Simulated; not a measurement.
# Sc3NbO2: a trial structure relaxed, part 2 of 3

Where does this trial cell of Sc3NbO2 go when cell and atoms are let free?

DFT PBE, scalar-relativistic, plane waves, PAW.

## (3) Coarse relaxation

Edit input.yaml of step 2 so:

```diff
@@ -25 +25,6 @@
   eigenvalues: true
+relax:
+  adjacent_minimum: "off"
+  f_tol: 0.04
+  max_steps: 70
+  cell: { stress_tol: 0.4 }
```

The run is started by

```sh
$ dft run input.yaml --threads 1 --pin off --max-ram 2560MiB --backend cpu --events-out ev --progress --plain --runs-dir out
```

The program printed:

```text
Warning: RAYON_NUM_THREADS=1 ignored (pool sized by the plan → 1); use --threads N
Engine: dft, x86_64-unknown-linux-gnu
Pseudopotentials: kind: paw
Pseudopotential: Sc, paw, valence charge 11, recommended cutoff 420 eV (normal), Sc.paw
Pseudopotential: Nb, paw, valence charge 13, recommended cutoff 420 eV (normal), Nb.paw
Pseudopotential: O, paw, valence charge 6, recommended cutoff 420 eV (normal), O.paw
Functional definition: PBE
  parameter kappa = 0.804
  parameter beta = 0.06672455060314922
  exchange = pbe_x(kappa = kappa, mu = beta*pi^2/3)
  correlation = pbe_c(beta = beta)
Crystal: 6 atoms, lattice volume = 102.018 Å³
Basis set: ecut = 420 eV, 1971 PW (Γ), exchange–correlation on 60×60×90 points (8 copies of the dense FFT grid, shifted against one another)
Bands: 35, of which v1, the nominal top of the filled ones, is band 29 counted from 1 (28 counted from 0)
Symmetry: 24 space group operations
Space group: P6/mmm (ITA 191), of the structure as read, at distance tolerance 4.7e-5 Å
k-points: 21 of 144
Non-local potential: Sc, projectors of the file, l = 0: 3, l = 1: 2, l = 2: 3, l = 3: 1
Non-local potential: Nb, projectors of the file, l = 0: 3, l = 1: 2, l = 2: 2, l = 3: 1
Non-local potential: O, projectors of the file, l = 0: 2, l = 1: 2, l = 2: 1
PAW form: soft (Blöchl's): semilocal exchange-correlation on the pseudo side does not see the compensation charge
PAW one-centre angular grid: Sc, 590 points (default); XC on 64 Gauss nodes
PAW one-centre angular grid: Nb, 590 points (default); XC on 64 Gauss nodes
PAW one-centre angular grid: O, 110 points (default); XC on 64 Gauss nodes
Initial density: superposition of atomic densities (neutral atoms: chi_scale 0, normalization atom), corrected by the library's trained network
Initial wavefunctions: pseudopotential atomic-orbital guess
Functional: x = pbe(κ = 0.804, μ = 0.2195149727645171), c = pbe(β = 0.06672455060314922)
SCF iter   1: F=—  HF=-12077.450412 eV  |F-HF|=—  |Δ(HF+E_count)|=         —  Δρ=3.03e-2  dr2=2.51e0  ethr=1.77e-3  ⟨swp⟩=5.0  Hψ=2825  notcnv=0
preconditioner: auto → Kerker (q_TF=auto, 2.483 Å⁻¹)  [metal: Δε(μ)=0.019 eV  Ē_g=6.084 eV  σ=0.100 eV  W_gap=0.11  n_scr=22 (ndim 8)  ℏωp=17.8 eV  f_vac=0.000  D(μ)=7.63/eV (n_scr^D=96)]
SCF iter   2: F=—  HF=-12077.271835 eV  |F-HF|=—  |Δ(HF+E_count)|=   1.79e-1  Δρ=1.07e-2  dr2=3.33e-1  ethr=1.77e-3  ⟨swp⟩=2.0  Hψ=1189  notcnv=0  defer=4
SCF iter   3: F=—  HF=-12077.247117 eV  |F-HF|=—  |Δ(HF+E_count)|=   2.47e-2  Δρ=3.81e-3  dr2=1.90e-2  ethr=5.74e-4  ⟨swp⟩=1.2  Hψ=729  notcnv=0  defer=6
SCF iter   4: F=—  HF=-12077.242913 eV  |F-HF|=—  |Δ(HF+E_count)|=   4.20e-3  Δρ=1.33e-3  dr2=5.08e-3  ethr=3.28e-5  ⟨swp⟩=2.0  Hψ=1192  notcnv=0  defer=6
SCF iter   5: F=—  HF=-12077.242521 eV  |F-HF|=—  |Δ(HF+E_count)|=   3.92e-4  Δρ=3.86e-4  dr2=3.13e-4  ethr=8.77e-6  ⟨swp⟩=1.2  Hψ=790  notcnv=0  defer=10
SCF iter   6: F=—  HF=-12077.242486 eV  |F-HF|=—  |Δ(HF+E_count)|=   3.44e-5  Δρ=1.75e-4  dr2=4.19e-5  ethr=5.39e-7  ⟨swp⟩=2.0  Hψ=941  notcnv=0  defer=10
SCF iter   7: F=—  HF=-12077.243384 eV  |F-HF|=—  |Δ(HF+E_count)|=   8.97e-4  Δρ=8.10e-5  dr2=7.82e-6  ethr=7.22e-8  ⟨swp⟩=2.0  Hψ=1165  notcnv=0  defer=12
SCF iter   8: F=—  HF=-12077.243384 eV  |F-HF|=—  |Δ(HF+E_count)|=   1.21e-7  Δρ=1.77e-5  dr2=4.45e-7  ethr=1.35e-8  ⟨swp⟩=2.0  Hψ=935  notcnv=0  defer=12
SCF iter   9: F=-12077.243384 eV  HF=-12077.243384 eV  |F-HF|=1.80e-8  |Δ(HF+E_count)|=   1.60e-7  Δρ=5.67e-6  dr2=5.77e-8  ethr=1.72e-10  ⟨swp⟩=8.4  Hψ=2739  notcnv=0
SCF 1 converged in 9 iterations: F = -12077.243384 eV  dr2 = 5.77e-8
relax step   1: F+E_penalty+E_count = -12077.24338405 eV  Δ(F+E_penalty+E_count) = +0.000e0 eV  max|allowed force component| = 1.112e1 eV/Å  Δτ_max = 0.0000 Å  P = +77.341 GPa  Ω = 102.018 Å³  (9 SCF iters, dr2 threshold 1.00e-7 eV, accepted)
Crystal: 6 atoms, lattice volume = 109.962 Å³
Basis set: ecut = 420 eV, 2177 PW (Γ), exchange–correlation on 60×60×90 points (8 copies of the dense FFT grid, shifted against one another)
Initial density: handed on by an earlier stage of this run
Initial wavefunctions: those handed on with the density
SCF iter   1: F=—  HF=-12083.591649 eV  |F-HF|=—  |Δ(HF+E_count)|=         —  Δρ=6.54e-2  dr2=2.36e1  ethr=3.10e-3  ⟨swp⟩=7.2  Hψ=2781  notcnv=0
preconditioner: auto → LDOS  [metal: Δε(μ)=0.018 eV  Ē_g=4.770 eV  σ=0.100 eV  W_gap=0.10  n_scr=22 (ndim 8)  ℏωp=16.6 eV  f_vac=0.010  D(μ)=3.89/eV (n_scr^D=34)  β→1.0]
SCF iter   2: F=—  HF=-12083.429506 eV  |F-HF|=—  |Δ(HF+E_count)|=   1.62e-1  Δρ=6.23e-2  dr2=1.74e1  ethr=3.10e-3  ⟨swp⟩=3.1  Hψ=1566  notcnv=0  defer=17
preconditioner: auto → Kerker (q_TF=auto, 2.452 Å⁻¹)  [metal: Δε(μ)=0.020 eV  Ē_g=4.991 eV  σ=0.100 eV  W_gap=0.11  n_scr=22 (ndim 8)  ℏωp=16.6 eV  f_vac=0.006  D(μ)=8.40/eV (n_scr^D=98)  β→0.5]
SCF iter   3: F=—  HF=-12082.337818 eV  |F-HF|=—  |Δ(HF+E_count)|=    1.09e0  Δρ=1.44e-2  dr2=6.39e-1  ethr=3.10e-3  ⟨swp⟩=2.2  Hψ=1235  notcnv=0  defer=14
SCF iter   4: F=—  HF=-12082.317144 eV  |F-HF|=—  |Δ(HF+E_count)|=   2.07e-2  Δρ=6.42e-3  dr2=2.94e-1  ethr=1.10e-3  ⟨swp⟩=1.7  Hψ=831  notcnv=0  defer=12
SCF iter   5: F=—  HF=-12082.309712 eV  |F-HF|=—  |Δ(HF+E_count)|=   7.43e-3  Δρ=4.24e-3  dr2=7.83e-2  ethr=5.06e-4  ⟨swp⟩=1.2  Hψ=791  notcnv=0  defer=10
SCF iter   6: F=—  HF=-12082.309436 eV  |F-HF|=—  |Δ(HF+E_count)|=   2.76e-4  Δρ=3.78e-3  dr2=8.00e-2  ethr=1.35e-4  ⟨swp⟩=1.4  Hψ=768  notcnv=0  defer=7
SCF iter   7: F=—  HF=-12082.306931 eV  |F-HF|=—  |Δ(HF+E_count)|=   2.50e-3  Δρ=8.96e-4  dr2=3.65e-3  ethr=1.35e-4  ⟨swp⟩=1.0  Hψ=735  notcnv=0  defer=7
SCF iter   8: F=—  HF=-12082.306803 eV  |F-HF|=—  |Δ(HF+E_count)|=   1.28e-4  Δρ=1.41e-4  dr2=4.16e-5  ethr=6.29e-6  ⟨swp⟩=1.0  Hψ=727  notcnv=0  defer=7
SCF iter   9: F=—  HF=-12082.306481 eV  |F-HF|=—  |Δ(HF+E_count)|=   3.22e-4  Δρ=6.33e-5  dr2=4.85e-6  ethr=7.16e-8  ⟨swp⟩=2.0  Hψ=1256  notcnv=0  defer=7
SCF iter  10: F=—  HF=-12082.306482 eV  |F-HF|=—  |Δ(HF+E_count)|=   5.84e-7  Δρ=5.30e-5  dr2=1.62e-5  ethr=8.36e-9  ⟨swp⟩=2.0  Hψ=1228  notcnv=0  defer=7  recentre
SCF iter  11: F=-12082.306481 eV  HF=-12082.306481 eV  |F-HF|=4.67e-9  |Δ(HF+E_count)|=   4.14e-7  Δρ=5.05e-6  dr2=3.61e-8  ethr=1.03e-9  ⟨swp⟩=5.3  Hψ=2581  notcnv=0
SCF 2 converged in 11 iterations: F = -12082.306481 eV  dr2 = 3.61e-8
relax step   2: F+E_penalty+E_count = -12082.30648137 eV  Δ(F+E_penalty+E_count) = -5.063e0 eV  max|allowed force component| = 1.727e0 eV/Å  Δτ_max = 0.0438 Å  P = +48.636 GPa  Ω = 109.962 Å³  energy of the carried Pulay correction = -1.045e-2 eV  (11 SCF iters, dr2 threshold 6.00e-7 eV, accepted)
Crystal: 6 atoms, lattice volume = 122.551 Å³
Basis set: ecut = 420 eV, 2359 PW (Γ), exchange–correlation on 60×60×90 points (8 copies of the dense FFT grid, shifted against one another)
SCF iter   1: F=—  HF=-12087.495785 eV  |F-HF|=—  |Δ(HF+E_count)|=         —  Δρ=7.24e-2  dr2=3.52e1  ethr=3.10e-3  ⟨swp⟩=6.9  Hψ=2767  notcnv=0
preconditioner: auto → LDOS  [metal: Δε(μ)=0.054 eV  Ē_g=4.543 eV  σ=0.100 eV  W_gap=0.29  n_scr=34 (ndim 8)  ℏωp=15.7 eV  f_vac=0.047  D(μ)=2.40/eV (n_scr^D=22)  β→1.0]
SCF iter   2: F=—  HF=-12091.475678 eV  |F-HF|=—  |Δ(HF+E_count)|=    3.98e0  Δρ=1.04e-1  dr2=6.16e1  ethr=3.10e-3  ⟨swp⟩=3.6  Hψ=1748  notcnv=0  defer=16
SCF iter   3: F=—  HF=-12087.598721 eV  |F-HF|=—  |Δ(HF+E_count)|=    3.88e0  Δρ=7.48e-2  dr2=3.21e1  ethr=3.10e-3  ⟨swp⟩=3.0  Hψ=1255  notcnv=0  defer=16
SCF iter   4: F=—  HF=-12085.787329 eV  |F-HF|=—  |Δ(HF+E_count)|=    1.81e0  Δρ=2.74e-2  dr2=5.81e0  ethr=3.10e-3  ⟨swp⟩=3.1  Hψ=2125  notcnv=0  defer=19
SCF iter   5: F=—  HF=-12085.577758 eV  |F-HF|=—  |Δ(HF+E_count)|=   2.10e-1  Δρ=1.50e-2  dr2=1.40e0  ethr=3.10e-3  ⟨swp⟩=2.5  Hψ=944  notcnv=0  defer=16
SCF iter   6: F=—  HF=-12085.556449 eV  |F-HF|=—  |Δ(HF+E_count)|=   2.13e-2  Δρ=1.03e-2  dr2=6.96e-1  ethr=2.41e-3  ⟨swp⟩=1.4  Hψ=810  notcnv=0  defer=8
SCF iter   7: F=—  HF=-12085.536910 eV  |F-HF|=—  |Δ(HF+E_count)|=   1.95e-2  Δρ=1.30e-3  dr2=7.15e-3  ethr=1.20e-3  ⟨swp⟩=1.0  Hψ=726  notcnv=0  defer=8
SCF iter   8: F=—  HF=-12085.536816 eV  |F-HF|=—  |Δ(HF+E_count)|=   9.40e-5  Δρ=5.11e-4  dr2=8.33e-4  ethr=1.23e-5  ⟨swp⟩=2.0  Hψ=791  notcnv=0  defer=8
SCF iter   9: F=—  HF=-12085.536860 eV  |F-HF|=—  |Δ(HF+E_count)|=   4.38e-5  Δρ=4.39e-4  dr2=9.69e-4  ethr=1.44e-6  ⟨swp⟩=1.4  Hψ=740  notcnv=0  defer=8
SCF iter  10: F=—  HF=-12085.536839 eV  |F-HF|=—  |Δ(HF+E_count)|=   2.11e-5  Δρ=2.03e-4  dr2=2.37e-4  ethr=1.44e-6  ⟨swp⟩=1.1  Hψ=740  notcnv=0  defer=6
SCF iter  11: F=—  HF=-12085.536253 eV  |F-HF|=—  |Δ(HF+E_count)|=   5.86e-4  Δρ=3.92e-5  dr2=1.48e-6  ethr=4.08e-7  ⟨swp⟩=2.0  Hψ=856  notcnv=0  defer=6
SCF iter  12: F=-12085.536253 eV  HF=-12085.536253 eV  |F-HF|=1.29e-7  |Δ(HF+E_count)|=   2.09e-7  Δρ=9.25e-6  dr2=1.87e-7  ethr=1.03e-9  ⟨swp⟩=8.2  Hψ=3035  notcnv=0
the search or the solves at the SCF's close seem to have found levels that the self-consistency loop had missed (the run counts 2). By its estimate they hold under 1e-12 electrons; where the run keeps them, the occupations were computed again with them
SCF 3 converged in 12 iterations: F = -12085.536253 eV  dr2 = 1.87e-7
relax step   3: F+E_penalty+E_count = -12085.53625268 eV  Δ(F+E_penalty+E_count) = -3.230e0 eV  max|allowed force component| = 3.648e-1 eV/Å  Δτ_max = 0.0002 Å  P = +28.517 GPa  Ω = 122.551 Å³  energy of the carried Pulay correction = -2.551e-2 eV  (12 SCF iters, dr2 threshold 6.00e-7 eV, accepted)
[... from here on, the SCF cycles and remarks between the steps are left out ...]
relax step   4: F+E_penalty+E_count = -12087.54153198 eV  Δ(F+E_penalty+E_count) = -2.005e0 eV  max|allowed force component| = 1.158e-1 eV/Å  Δτ_max = 0.0036 Å  P = +13.714 GPa  Ω = 138.770 Å³  energy of the carried Pulay correction = -4.262e-2 eV  (11 SCF iters, dr2 threshold 6.00e-7 eV, accepted)
relax step   5: F+E_penalty+E_count = -12088.39827315 eV  Δ(F+E_penalty+E_count) = -8.567e-1 eV  max|allowed force component| = 2.647e-1 eV/Å  Δτ_max = 0.0050 Å  P = +4.544 GPa  Ω = 154.650 Å³  energy of the carried Pulay correction = -5.733e-2 eV  (13 SCF iters, dr2 threshold 6.00e-7 eV, accepted)
relax step   6: F+E_penalty+E_count = -12088.59915016 eV  Δ(F+E_penalty+E_count) = -2.009e-1 eV  max|allowed force component| = 2.562e-1 eV/Å  Δτ_max = 0.0045 Å  P = -0.342 GPa  Ω = 166.952 Å³  energy of the carried Pulay correction = -6.756e-2 eV  (11 SCF iters, dr2 threshold 6.00e-7 eV, accepted)
relax step   7: F+E_penalty+E_count = -12088.60346825 eV  Δ(F+E_penalty+E_count) = -4.318e-3 eV  max|allowed force component| = 1.223e-1 eV/Å  Δτ_max = 0.0017 Å  P = -0.255 GPa  Ω = 167.422 Å³  energy of the carried Pulay correction = -6.794e-2 eV  (6 SCF iters, dr2 threshold 6.00e-7 eV, accepted)
relax step   8: F+E_penalty+E_count = -12088.60452354 eV  Δ(F+E_penalty+E_count) = -1.055e-3 eV  max|allowed force component| = 2.302e-2 eV/Å  Δτ_max = 0.0020 Å  P = +0.033 GPa  Ω = 167.200 Å³  energy of the carried Pulay correction = -6.776e-2 eV  (6 SCF iters, dr2 threshold 6.00e-7 eV, accepted)
relax step   9: F+E_penalty+E_count = -12089.52199503 eV  Δ(F+E_penalty+E_count) = -9.175e-1 eV  max|allowed force component| = 5.637e-2 eV/Å  Δτ_max = 0.0000 Å  P = +5.859 GPa  Ω = 167.200 Å³  stress off target by 6.09e0 GPa  SCF on the basis re-selected at this cell (its energy is not comparable with the rows above)  (9 SCF iters)
relax step  10: F+E_penalty+E_count = -12089.91964327 eV  Δ(F+E_penalty+E_count) = -3.976e-1 eV  max|allowed force component| = 1.121e-1 eV/Å  Δτ_max = 0.0061 Å  P = +2.393 GPa  Ω = 183.114 Å³  energy of the carried Pulay correction = -2.173e-2 eV  (11 SCF iters, dr2 threshold 6.00e-7 eV, accepted)
relax step  11: F+E_penalty+E_count = -12090.00491328 eV  Δ(F+E_penalty+E_count) = -8.527e-2 eV  max|allowed force component| = 4.244e-3 eV/Å  Δτ_max = 0.0005 Å  P = +0.059 GPa  Ω = 198.594 Å³  energy of the carried Pulay correction = -5.328e-2 eV  (9 SCF iters, dr2 threshold 6.00e-7 eV, accepted)
relax step  12: F+E_penalty+E_count = -12090.00735783 eV  Δ(F+E_penalty+E_count) = -2.445e-3 eV  max|allowed force component| = 2.063e-2 eV/Å  Δτ_max = 0.0003 Å  P = +0.039 GPa  Ω = 197.894 Å³  energy of the carried Pulay correction = -5.195e-2 eV  (6 SCF iters, dr2 threshold 6.00e-7 eV, accepted)
relax step  13: F+E_penalty+E_count = -12090.08028673 eV  Δ(F+E_penalty+E_count) = -7.293e-2 eV  max|allowed force component| = 1.842e-2 eV/Å  Δτ_max = 0.0000 Å  P = +0.352 GPa  Ω = 197.894 Å³  stress off target by 4.08e-1 GPa  SCF on the basis re-selected at this cell (its energy is not comparable with the rows above)  (7 SCF iters)
relax step  14: F+E_penalty+E_count = -12090.08180911 eV  Δ(F+E_penalty+E_count) = -1.522e-3 eV  max|allowed force component| = 1.463e-3 eV/Å  Δτ_max = 0.0009 Å  P = +0.034 GPa  Ω = 200.819 Å³  energy of the carried Pulay correction = -2.442e-3 eV  (7 SCF iters, dr2 threshold 4.16e-7 eV, accepted)
iter 1 solved again at ethr=2.38e-6 eV; its pass at ethr=3.10e-3 eV (dr2=1.38e-3 eV) is discarded
SCF iter   1: F=—  HF=-12090.084442 eV  |F-HF|=—  |Δ(HF+E_count)|=         —  Δρ=7.58e-5  dr2=1.82e-6  ethr=2.38e-6  ⟨swp⟩=3.7  Hψ=4566  notcnv=0
eigensolver tolerance schedule: the retry pair's looser diagonalisation over-reported the residual by 758.26 of it (diagonalisation noise at 1.40 of the residual, at the tolerance the schedule requests for it); recorded, not acted on — ethr = c·dr2/N_el stays at c = 1.0e-1
preconditioner: auto → LDOS  [metal: Δε(μ)=0.006 eV  Ē_g=3.372 eV  σ=0.100 eV  W_gap=0.03  n_scr=34 (ndim 8)  ℏωp=12.3 eV  f_vac=0.161  D(μ)=15.98/eV (n_scr^D=182)  β→1.0]
SCF iter   2: F=—  HF=-12090.084286 eV  |F-HF|=—  |Δ(HF+E_count)|=   1.55e-4  Δρ=4.47e-5  dr2=2.94e-6  ethr=3.13e-9  ⟨swp⟩=3.1  Hψ=1552  notcnv=0
SCF iter   3: F=—  HF=-12090.084286 eV  |F-HF|=—  |Δ(HF+E_count)|=   5.23e-7  Δρ=1.18e-5  dr2=3.25e-7  ethr=3.13e-9  ⟨swp⟩=2.0  Hψ=956  notcnv=0
SCF iter   4: F=—  HF=-12090.084286 eV  |F-HF|=—  |Δ(HF+E_count)|=   2.72e-8  Δρ=1.77e-6  dr2=5.59e-9  ethr=5.61e-10  ⟨swp⟩=2.0  Hψ=922  notcnv=0
SCF iter   5: F=-12090.084286 eV  HF=-12090.084286 eV  |F-HF|=1.27e-10  |Δ(HF+E_count)|=   1.91e-9  Δρ=3.88e-7  dr2=4.54e-10  ethr=6.62e-12  ⟨swp⟩=4.6  Hψ=2362  notcnv=0
SCF 15 converged in 5 iterations: F = -12090.084286 eV  dr2 = 4.54e-10
relax step  15: F+E_penalty+E_count = -12090.08428572 eV  Δ(F+E_penalty+E_count) = -2.477e-3 eV  max|allowed force component| = 1.458e-3 eV/Å  Δτ_max = 0.0000 Å  P = +0.037 GPa  Ω = 200.819 Å³  stress off target by 4.23e-2 GPa  SCF on the basis re-selected at this cell (its energy is not comparable with the rows above)  (5 SCF iters)
basis re-selected at this cell: Δ(F+E_penalty+E_count) = -2.477e-3 eV, ΔP = +0.003 GPa vs the last step (what re-selecting the basis moved, of the pressure what is left beyond the Pulay correction that the steps carried, after the strain that the cell walked since its last selection, with what the two solves' SCF thresholds leave and, on support functions, any second-order correction that the steps lacked; it is no measure of the basis error at this ecutwfc). This SCF's stress stands 4.23e-2 GPa from its target on what of the cell is left free (relax.cell.stress_tol is 4.00e-1 GPa) and its largest allowed force component is 1.46e-3 eV/Å (relax.f_tol is 4.00e-2 eV/Å): within both
SCF converged after 5 iterations
Free energy (F): -12090.084286 eV
Harris-Foulkes:  -12090.084286 eV  (|F-HF|=1.27e-10)
Internal energy: -12090.004412 eV  (E = F + TS)
E sigma→0 (E₀):  -12090.044349 eV
Entropy (-TS):   -0.079874 eV (-13.312 meV/atom)
Fermi energy:    4.387235 eV
--- Per-component energies (eV) ---
  E_band       = -1008.311518
  E_kinetic    = 1517.530170
  E_local      = -6849.859764  (includes V_loc(G=0)·N_el)
  E_nonlocal   = 468.845604
  E_hartree    = 2579.824298
  E_xc         = -627.523791
  E_vxc        = -776.940357  (∫ρ·V_xc dr)
  E_paw        = -6256.307358  (= ΣΔE_a)
  E_vpaw       = -527.541195  (= ΣTr[D̂ρ^β])
  E_aug_tail   = 0.004862  (compensation charges beyond the density's cutoff)
  E_ewald      = -2922.518432
  E_smearing   = -0.079874  (= −TS)
  E_closure    = 0.000000  (closes the sum)
  Σ components = -12090.084286   (vs F -12090.084286, Δ=0.00e0)
--- Forces (eV/Å), atoms counted from 1 ---
  atom   1  Sc     0.00000000     0.00000000     0.00000000
  atom   2  Sc     0.00000000     0.00000000     0.00000000
  atom   3  Sc    -0.00000000     0.00000000     0.00000000
  atom   4  Nb     0.00000000    -0.00000000     0.00000000
  atom   5  O      0.00000000     0.00000000    -0.00145776
  atom   6  O      0.00000000    -0.00000000     0.00145776
  max |Σ_I F_I| component: 2.31e-18 eV/Å
--- Stress (GPa, compression-positive) ---
        0.042327      -0.000000       0.000000
       -0.000000       0.042327       0.000000
        0.000000       0.000000       0.026833
  P = ⅓ Tr σ = 0.0372 GPa (0.372 kbar)
--- Band table (eV; the first three rows and the last of 21) ---
  k-point 0: bands = ["-51.6614", "-46.0628", "-46.0200", "-44.9177", "-28.2718", "-27.5969", "-27.5969", "-25.0020", "-24.9596", "-24.6117", "-24.6117", "-24.4489", "-24.4489", "-23.7393", "-23.6095", "-23.6095", "-14.7266", "-13.2509", "-2.3863", "-0.5652", "-0.5652", "0.4547", "0.4547", "0.7101", "1.2053", "3.2049", "4.2340", "4.2340", "4.5835", "4.5835", "4.6707", "4.6707", "4.7263", "4.7263", "5.1896"]
  k-point 1: bands = ["-51.6614", "-46.0628", "-46.0200", "-44.9177", "-28.2710", "-27.5969", "-27.5969", "-25.0020", "-24.9596", "-24.6116", "-24.6116", "-24.4489", "-24.4489", "-23.7441", "-23.6095", "-23.6095", "-14.5621", "-13.4580", "-1.9710", "-0.4881", "-0.4881", "0.3339", "0.3339", "0.5513", "0.8317", "3.1309", "4.2526", "4.2526", "4.5051", "4.5051", "4.5691", "4.5691", "4.7610", "4.7909", "4.7909"]
  k-point 2: bands = ["-51.6614", "-46.0628", "-46.0200", "-44.9177", "-28.2701", "-27.5968", "-27.5968", "-25.0021", "-24.9596", "-24.6116", "-24.6116", "-24.4489", "-24.4489", "-23.7488", "-23.6095", "-23.6095", "-14.2947", "-13.7668", "-1.2667", "-0.3826", "-0.3826", "-0.2277", "0.1865", "0.1865", "0.8106", "3.0463", "4.2795", "4.2795", "4.4411", "4.4411", "4.5103", "4.5103", "4.6319", "4.8329", "4.8329"]
  k-point 20: bands = ["-51.6614", "-46.0411", "-46.0411", "-44.9186", "-28.2701", "-27.5971", "-27.5971", "-24.9804", "-24.9804", "-24.6344", "-24.5349", "-24.5349", "-24.4051", "-23.7497", "-23.6159", "-23.6159", "-14.2935", "-13.7644", "-1.2649", "-0.4882", "-0.4882", "-0.1537", "0.0731", "0.0731", "2.8196", "2.8196", "3.0664", "4.2069", "4.3596", "4.3596", "4.7226", "4.9463", "4.9463", "4.9979", "5.0130"]
--- Relaxed structure (12 steps of the walk, 12 accepted, 3 SCFs on fresh bases) ---
  F+E_penalty+E_count = -12090.08428572 eV   max|allowed force component| = 1.458e-3 eV/Å   (the final SCF, on the basis selected at the relaxed cell)
  cell:  # Å, volume = 200.8193 Å³
    - [5.482287373125126, 1.3974439475197946e-33, 0.0]
    - [-2.741143686562563, 4.747800135973016, 0.0]
    - [0.0, 0.0, 7.715272646525006]
  atoms:
    - { symbol: Sc, position: [0.3333333333333333, 0.6666666666666666, 0.49999999999999994] }
    - { symbol: Sc, position: [0.6666666666666666, 0.3333333333333333, 0.49999999999999994] }
    - { symbol: Sc, position: [-8.067882234925455e-36, 2.4574550460547236e-35, 0.49999999999999994] }
    - { symbol: Nb, position: [5.011712875530772e-35, 2.662432760739548e-35, 1.1020420786963128e-20] }
    - { symbol: O, position: [4.07137383903391e-35, 5.231486784789343e-35, 0.7557735700130679] }
    - { symbol: O, position: [6.648379922606694e-35, -2.584996735191948e-35, 0.24422642998693173] }
```

It took 2.4 min on 1 thread of Intel Xeon at 2.70GHz, shared host; peak memory 0.54 GiB.

Step by step:

| step | E - E(step 1) (eV/cell) | largest force component (eV/Å) | pressure (GPa) | volume (Å³) |
| --- | --- | --- | --- | --- |
| 1 | 0.0000 | 11.1197 | 77.34 | 102.02 |
| 2 | -5.0631 | 1.7271 | 48.64 | 109.96 |
| 3 | -8.2929 | 0.3648 | 28.52 | 122.55 |
| 4 | -10.2981 | 0.1158 | 13.71 | 138.77 |
| 5 | -11.1549 | 0.2647 | 4.54 | 154.65 |
| 6 | -11.3558 | 0.2562 | -0.34 | 166.95 |
| 7 | -11.3601 | 0.1223 | -0.25 | 167.42 |
| 8 | -11.3611 | 0.0230 | 0.03 | 167.20 |
| 9 | -12.2786 | 0.0564 | 5.86 | 167.20 |
| 10 | -12.6763 | 0.1121 | 2.39 | 183.11 |
| 11 | -12.7615 | 0.0042 | 0.06 | 198.59 |
| 12 | -12.7640 | 0.0206 | 0.04 | 197.89 |
| 13 | -12.8369 | 0.0184 | 0.35 | 197.89 |
| 14 | -12.8384 | 0.0015 | 0.03 | 200.82 |
| 15 | -12.8409 | 0.0015 | 0.04 | 200.82 |

Step 1 is the start. Steps 9, 13, 15 each repeat the geometry before them on a plane-wave basis chosen anew, so the energy can jump there without any move.

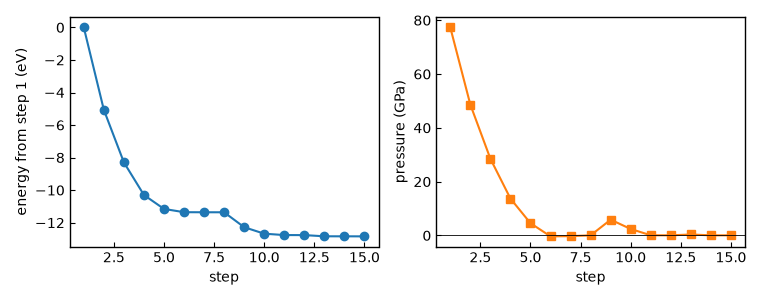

Energy and pressure along the relaxation.

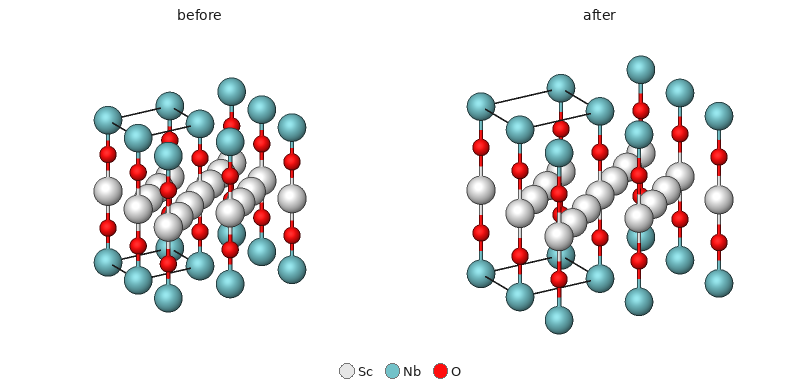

The structure before (left) and after (right) the relaxation, drawn at the same scale.

|  | before | after | change |
| --- | --- | --- | --- |
| a (Å) | 4.238 | 5.482 | +29.4 % |
| b (Å) | 4.238 | 5.482 | +29.4 % |
| c (Å) | 6.559 | 7.715 | +17.6 % |
| volume (Å³/atom) | 17.00 | 33.47 | +96.8 % |
| shortest distance (Å) | 1.582 | 1.884 | +19.1 % |
| space group (0.01 Å) | P6/mmm | P6/mmm | same |

The run keeps the 24 symmetry operations of the start, so it could not have lowered the symmetry.

[end of part 2 of 3]
